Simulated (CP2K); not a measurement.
**PM6 run of C2H2Cl2Sn (SMILES C#[C][SnH]([Cl])[Cl])**

Aim: the vertical ionisation energy of C2H2Cl2Sn at PM6, from 2 runs. 

The calculation is run with CP2K 2026.2.

7 further runs of the same task are left out: 5 that didn't finish, 2 set aside as unsound or not needed.

### Step 1. The system as given

C2H2Cl2Sn has 7 atoms, charge 0, and is taken as a singlet. As SMILES, `C#[C][SnH]([Cl])[Cl]`. The coordinates come from a PBE0-D4/def2-TZVP relaxation.

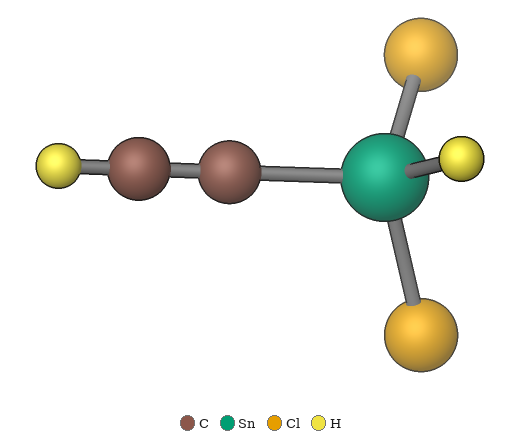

The structure, seen from a chosen angle (carbon brown, tin teal, chlorine amber, hydrogen yellow).

### Step 2. A single-point energy at PM6

Contents of calc.inp:

```
&GLOBAL
  PROJECT calc
  RUN_TYPE ENERGY
  PRINT_LEVEL MEDIUM
&END GLOBAL

&FORCE_EVAL
  METHOD QUICKSTEP
  &DFT
    &QS
      METHOD PM6
      EPS_DEFAULT 1.0E-10
      &SE
        &COULOMB
          CUTOFF [angstrom] 50
          RC_RANGE [angstrom] 0
        &END COULOMB
        &EXCHANGE
          CUTOFF [angstrom] 50
          RC_RANGE [angstrom] 0
        &END EXCHANGE
      &END SE
    &END QS
    ! cluster boundary conditions
    &POISSON
      PERIODIC NONE
      POISSON_SOLVER ANALYTIC
    &END POISSON
    ! self-consistent field
    &SCF
      SCF_GUESS ATOMIC
      EPS_SCF 1.0E-07
      MAX_SCF 100
      &DIAGONALIZATION
        ALGORITHM STANDARD
      &END DIAGONALIZATION
      &MIXING
        METHOD DIRECT_P_MIXING
        ALPHA 0.4
      &END MIXING
    &END SCF
    ! extra output
    &PRINT
      &MOMENTS
        PERIODIC F
        REFERENCE COM
        MAX_MOMENT 1
      &END MOMENTS
      &MO ON
        ENERGIES T
        OCCUPATION_NUMBERS T
        NDIGITS 6
        &EACH
          QS_SCF 0
        &END EACH
        ADD_LAST NUMERIC
      &END MO
      &HIRSHFELD OFF
      &END HIRSHFELD
    &END PRINT
  &END DFT
  &SUBSYS
    &CELL
      ABC 21 20.4 18.9
      PERIODIC NONE
    &END CELL
    &COORD
      UNIT bohr
      C     -3.1520632     2.5505634     0.7303791
      C     -1.4076570     1.1194738     0.4242435
      Sn     1.5756536    -1.3313121    -0.0478101
      Cl     0.3097261    -4.4709030    -2.8005741
      Cl     4.8002823     0.8473532    -2.0210621
      H     -4.6965363     3.8189475     0.9926731
      H      2.6864347    -2.6626241     2.6359790
    &END COORD
    &TOPOLOGY
      &CENTER_COORDINATES
      &END CENTER_COORDINATES
    &END TOPOLOGY
  &END SUBSYS
&END FORCE_EVAL
```

Launch:

```
OMP_NUM_THREADS=1 cp2k.psmp -i calc.inp -o calc.out
```

The program printed:

```text
CP2K| version string:                                       CP2K version 2026.2
[...]
 GLOBAL| Method name                                                        CP2K
[...]
 GLOBAL| Run type                                                         ENERGY
[...]
                             - Atoms:                                          7
[...]
                             - Spherical basis functions:                     32
[...]
 Number of electrons:                                                         28
[...]
     1 P_Mix/Diag. 0.40E+00    0.0     0.95110441       -26.9153530469 -2.69E+01
[...]
    17 DIIS/Diag.  0.43E-07    0.0     0.00000005       -31.4158297045 -3.20E-13
  *** SCF run converged in    17 steps ***
  Core-core repulsion energy [eV]:                           1418.70682593677316
  Core Hamiltonian energy [eV]:                             -1364.96143219439546
  Two-electron integral energy [eV]:                        -1817.22719000746633
  Electronic energy [eV]:                                   -2273.57502719812828
  Total energy [eV]:                                         -854.86820126135547
  Atomic reference energy [eV]:                               855.04007527544229
  Heat of formation [kcal/mol]:                                 3.96350923693760
[...]
 SE_DIPOLE| Moment [Debye]          1.36814968      -0.61710981      -3.67734043
 SE_DIPOLE| Derivative [a.u.]       0.00000000       0.00000000       0.00000000
 ENERGY| Total FORCE_EVAL ( QS ) energy [hartree]            -31.415829704500091
[...]
```

Run time: 0.22 s. Hardware: 1 thread of Arm Neoverse V2, shared host.

### Step 3. The doublet cation

Contents of gas.inp:

```
&GLOBAL
   PROJECT_NAME gas
   RUN_TYPE ENERGY
   PRINT_LEVEL MEDIUM
&END
&FORCE_EVAL
   METHOD Quickstep
   &DFT
      CHARGE 1
      MULTIPLICITY 2
      SPIN_POLARIZED T
      &QS
         METHOD PM6
         EPS_DEFAULT 1.0E-10
         &SE
            &COULOMB
               CUTOFF [angstrom] 50
               RC_RANGE [angstrom] 0
            &END
            &EXCHANGE
               CUTOFF [angstrom] 50
               RC_RANGE [angstrom] 0
            &END
         &END
      &END
      # isolated system
      &POISSON
         PERIODIC NONE
         POISSON_SOLVER ANALYTIC
      &END
      &SCF
         SCF_GUESS ATOMIC
         EPS_SCF 1.0E-07
         MAX_SCF 40
         &OT
            MINIMIZER CG
            PRECONDITIONER FULL_SINGLE_INVERSE
         &END
         &OUTER_SCF
            EPS_SCF 1.0E-07
            MAX_SCF 10
         &END
      &END
      # extra output
      &PRINT
         &MOMENTS
            PERIODIC F
            REFERENCE COM
            MAX_MOMENT 1
         &END
         &MO_CUBES
            NLUMO 3
            NHOMO -1
            WRITE_CUBE F
         &END
         &HIRSHFELD OFF
         &END
      &END
   &END
   &SUBSYS
      # box in angstrom
      &CELL
         ABC 21 20.4 18.9
         PERIODIC NONE
      &END
      &COORD
         UNIT bohr
         C     -3.1520632     2.5505634     0.7303791
         C     -1.4076570     1.1194738     0.4242435
         Sn     1.5756536    -1.3313121    -0.0478101
         Cl     0.3097261    -4.4709030    -2.8005741
         Cl     4.8002823     0.8473532    -2.0210621
         H     -4.6965363     3.8189475     0.9926731
         H      2.6864347    -2.6626241     2.6359790
      &END
      &TOPOLOGY
         &CENTER_COORDINATES
         &END
      &END
   &END
&END
```

Launch:

```
OMP_NUM_THREADS=1 cp2k.psmp gas.inp > gas.out
```

The program printed:

```text
CP2K| version string:                                       CP2K version 2026.2
[...]
 GLOBAL| Method name                                                        CP2K
[...]
 GLOBAL| Run type                                                         ENERGY
[...]
                             - Atoms:                                          7
[...]
                             - Spherical basis functions:                     32
[...]
 Number of electrons:                                                         14
[...]
     1 OT CG       0.80E-01    0.0     0.11682139       -27.0061790960 -2.70E+01
[...]
     1 OT CG       0.80E-01    0.0     0.00000009       -31.0124066622 -5.34E-12
  *** SCF run converged in     1 steps ***
  Core-core repulsion energy [eV]:                           1418.70682593677316
  Core Hamiltonian energy [eV]:                             -1314.32078719591323
  Two-electron integral energy [eV]:                        -1896.55308148570407
  Electronic energy [eV]:                                   -2262.59732793876537
  Total energy [eV]:                                         -843.89050200199199
  Atomic reference energy [eV]:                               855.04007527544229
  Heat of formation [kcal/mol]:                               257.11528814886032
[...]
 SE_DIPOLE| Moment [Debye]          3.51951892       4.11086094      -0.56921595
 SE_DIPOLE| Derivative [a.u.]       0.00000000       0.00000000       0.00000000
 *** WARNING in qs_scf_post_se.F:140 :: Printing of MO cube files not ***
 *** implemented for Semi-Empirical method.                           ***
 ENERGY| Total FORCE_EVAL ( QS ) energy [hartree]            -31.012406662245716
[...]
```

It took 1.5 s on 1 thread of Arm Neoverse V2, shared host.

### Step 4. What came out

At PM6:

| quantity | value |
| --- | --- |
| singlet C2H2Cl2Sn: total energy | -31.41583 Eh |
| singlet C2H2Cl2Sn: dipole moment | 3.97 D |
| singlet C2H2Cl2Sn: HOMO energy | -11.22 eV |
| singlet C2H2Cl2Sn: heat of formation | 4.0 kcal/mol |
| doublet cation: total energy | -31.01241 Eh |
| doublet cation: heat of formation | 257.1 kcal/mol |
| vertical ionisation energy (to the doublet cation) | 10.978 eV |

What this shows: The vertical ionisation energy comes to 10.98 eV (1059 kJ/mol).
